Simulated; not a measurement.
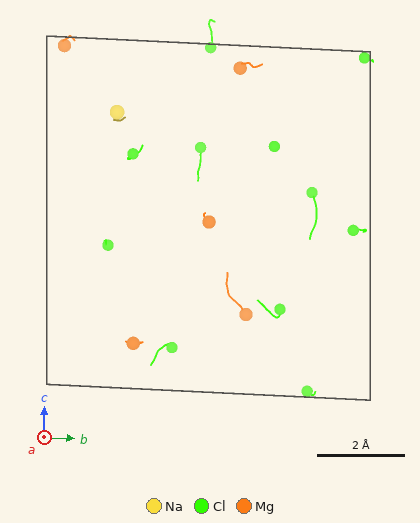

Molecular dynamics of an amorphous cell of composition NaMg5Cl11 (17 atoms in the cell), 72 fs long. Lines trace each atom's path, in the colour of its element; spheres stand at the starting positions. Seen along the a axis in the simulation cell.

Method: DFT PBE, scalar-relativistic, plane waves, PAW. Run with plane-wave cutoff 320 eV; k-point mesh 1 × 1 × 1; Fermi-Dirac smearing 0.138 eV; set temperature 1600 K; time step 3 fs.

**Describe the motion.**

Root-mean-square distances from the starting positions over the second half, with the common drift of all atoms taken out: Na 0.66 Å, Mg 0.58 Å, Cl 0.47 Å. The run lasts only 72 fs, too short to tell vibration from diffusion. Over the second half the temperature averages 2294 K (spread ±143 K). That is above the set 1600 K, because the structure releases potential energy faster than the thermostat removes it. The potential energy still changes at the end, so equilibrium isn't shown. The potential energy in the second half lies on average 253 meV per atom below the first frame. The mean pressure there is 3.6 GPa.

Limits of the set-up: the cutoff lies below the recommended one; the periodic images lie only 7.3 Å apart, so the values are limited by the cell's size.

Cost: 21 s on 2 threads of Arm Neoverse V2, on a shared host, peak memory 0.38 GiB.
